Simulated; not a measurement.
**C$_{10}$H$_{2}$F$_{12}$O$_{5}$Ti (TiO(hfac)2): density, localisation and related maps**

```yaml
atoms:
  - { symbol: Ti, position_ang: [0.0026, -0.0015, 0.8491] }
  - { symbol: O, position_ang: [0.0075, -0.0042, 2.4419] }
  - { symbol: O, position_ang: [1.9456, -0.0066, 0.3084] }
  - { symbol: C, position_ang: [2.7569, 0.9255, 0.0427] }
  - { symbol: C, position_ang: [4.1979, 0.4502, -0.1861] }
  - { symbol: F, position_ang: [4.2355, -0.3697, -1.2403] }
  - { symbol: F, position_ang: [4.6335, -0.2134, 0.8845] }
  - { symbol: F, position_ang: [5.0288, 1.4735, -0.4180] }
  - { symbol: C, position_ang: [2.4391, 2.2837, -0.0804] }
  - { symbol: C, position_ang: [1.1033, 2.6866, 0.0369] }
  - { symbol: C, position_ang: [0.7193, 4.1529, -0.2012] }
  - { symbol: F, position_ang: [0.0979, 4.6405, 0.8728] }
  - { symbol: F, position_ang: [-0.1092, 4.2336, -1.2463] }
  - { symbol: F, position_ang: [1.7914, 4.9137, -0.4528] }
  - { symbol: O, position_ang: [0.1219, 1.9365, 0.3057] }
  - { symbol: H, position_ang: [3.2138, 3.0100, -0.3174] }
  - { symbol: O, position_ang: [-1.9437, 0.0055, 0.3204] }
  - { symbol: C, position_ang: [-2.7567, -0.9257, 0.0564] }
  - { symbol: C, position_ang: [-4.1990, -0.4496, -0.1620] }
  - { symbol: F, position_ang: [-4.2430, 0.3740, -1.2130] }
  - { symbol: F, position_ang: [-4.6280, 0.2101, 0.9136] }
  - { symbol: F, position_ang: [-5.0312, -1.4721, -0.3925] }
  - { symbol: C, position_ang: [-2.4396, -2.2834, -0.0734] }
  - { symbol: C, position_ang: [-1.1031, -2.6867, 0.0343] }
  - { symbol: C, position_ang: [-0.7205, -4.1522, -0.2113] }
  - { symbol: F, position_ang: [-0.0927, -4.6435, 0.8573] }
  - { symbol: F, position_ang: [0.1017, -4.2292, -1.2616] }
  - { symbol: F, position_ang: [-1.7942, -4.9121, -0.4591] }
  - { symbol: O, position_ang: [-0.1201, -1.9375, 0.2997] }
  - { symbol: H, position_ang: [-3.2158, -3.0089, -0.3083] }
```

Geometry: r2SCAN-D4/def2-SVP; not at a stationary point (largest force 0.6 eV/Å).

Level of theory: RKS PBE0-D4/def2-TZVP.

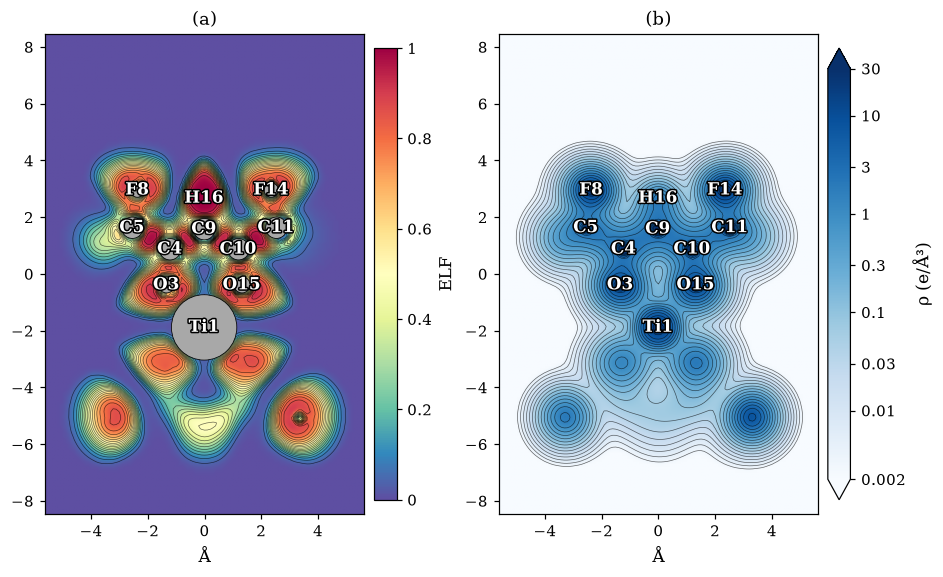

Figure 1. (a) ELF; (b) electron density on the plane of atoms C9, C10 and O15. Grey discs cover the atomic cores in the ELF map.

> Interpret the plot.

- The section cuts through Ti, O, C, F and H sites.
- C–O (1.26 Å): ρ is about 2.9 e/Å³ halfway; the ELF peaks at about 0.85 between the atoms (a short, strongly polar bond).
- C–F (1.34 Å): ρ is about 2.4 e/Å³ halfway; the ELF peaks at about 0.85 between the atoms: a polar covalent bond.
- C–C (1.40 Å): ρ is about 2.1 e/Å³ halfway; the ELF peaks at about 0.95 between the atoms: a covalent bond.
- C–H (1.09 Å): ρ at the midpoint is about 2 e/Å³; the ELF climbs to about 1 towards the hydrogen, as it does in any bond to H; a covalent bond by its length.
- C–C (1.53 Å): ρ at the midpoint is about 1.8 e/Å³; the ELF peaks at about 1 between the atoms (a covalent bond).
- The ELF also peaks beside F21, F26, F14 and F8, away from the bonds: lone-pair regions.

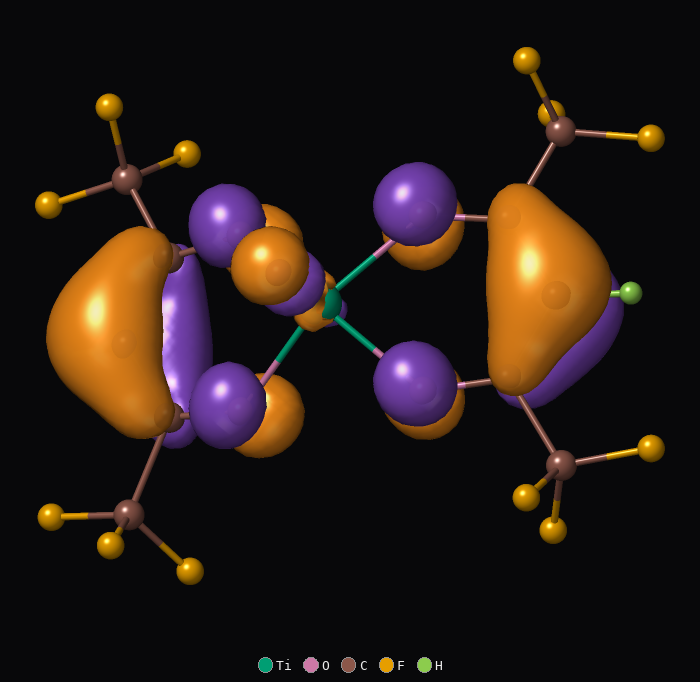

Figure 2. The HOMO−1 at ±0.1 Å⁻³ᐟ² (orange and purple are the two phases), seen at a tilt.

> What is the character of this orbital?

By Hirshfeld shares it lies mainly on C23 (about 15 %), C9 (about 15 %), O15 (about 5 %), O3 (about 5 %), O17 (about 5 %) and O29 (about 5 %). Its energy is −8.70 eV.

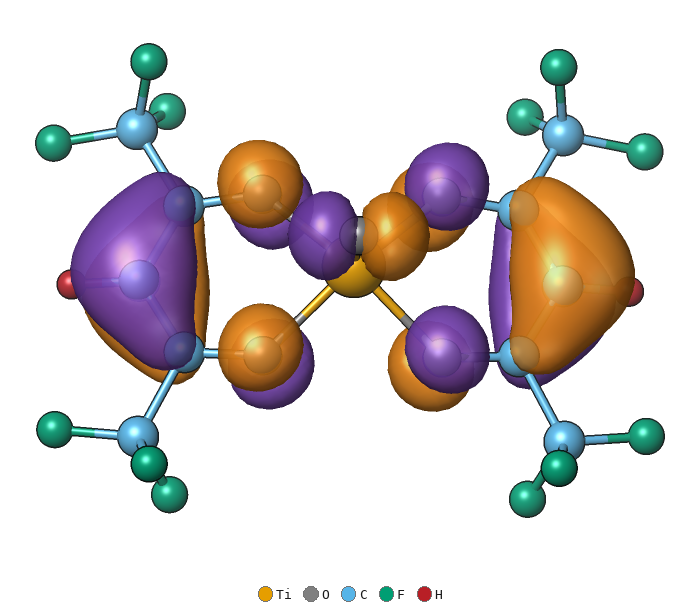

Figure 3. The HOMO at ±0.08 Å⁻³ᐟ² (orange and purple are the two phases), seen at a tilt.

> Describe this orbital and give its energy.

Its weight (Hirshfeld) is mainly on C23 (about 15 %), C9 (about 15 %), O15 (about 10 %), O3 (about 10 %), O17 (about 10 %) and O29 (about 10 %). Its energy is −8.45 eV.

Cost: the PBE0-D4/def2-TZVP single point behind this (30 atoms in its input) needed 9.5 s (wall time) on one NVIDIA H100 GPU, with 2 threads of AMD EPYC 7R13. Launch command: `dft run in.yaml --threads 2 --pin off --events-out ev --progress --plain --max-ram 32768MiB --backend cuda --devices 0, --max-vram 18GiB`. The host and GPU were shared with other jobs. The program was a development build.
